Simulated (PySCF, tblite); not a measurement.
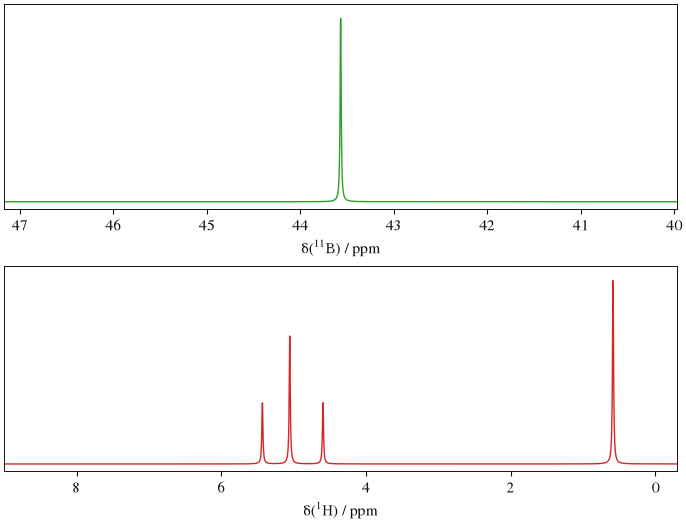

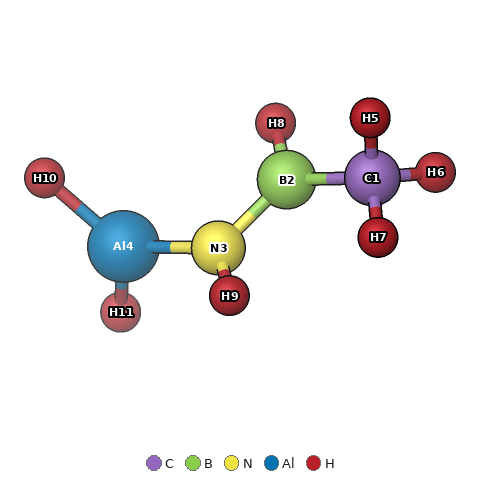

Spectrum and numbered structure of CH₇AlBN, SMILES CB[NH][AlH2], singlet. GIAO shifts, PBE0/pcSseg-1, PySCF, at a GFN2-xTB geometry (a minimum by its frequencies), against BF₃.OEt₂ for ¹¹B and TMS for ¹H computed at the same level. Gas phase, fully decoupled, line heights follow the number of nuclei, widths are arbitrary (no quadrupolar broadening); values of one conformer, averaged over methyl-type rotors and exact or near symmetry; other conformers aren't averaged in. Protons on N, O or S are those of the isolated molecule, without hydrogen bonds to neighbours or exchange.

**Where does the ¹¹B line lie?**

At 43.6 ppm (B2).

**Assign the ¹H signals to the numbered atoms.**

```csv
δ (ppm),nuclei,atoms
5.43,1,H8
5.05,2,"H10, H11"
4.59,1,H9
0.59,3,"H5, H6, H7"
```

Known limits of this run: the tight-binding geometry is rougher than a DFT one and adds to the error.

Wall times with 11 atoms in the input: PBE0/pcSseg-1 NMR shielding in PySCF, 14 s, on one thread of Arm Neoverse N1. The hosts were shared, so the times are rough.
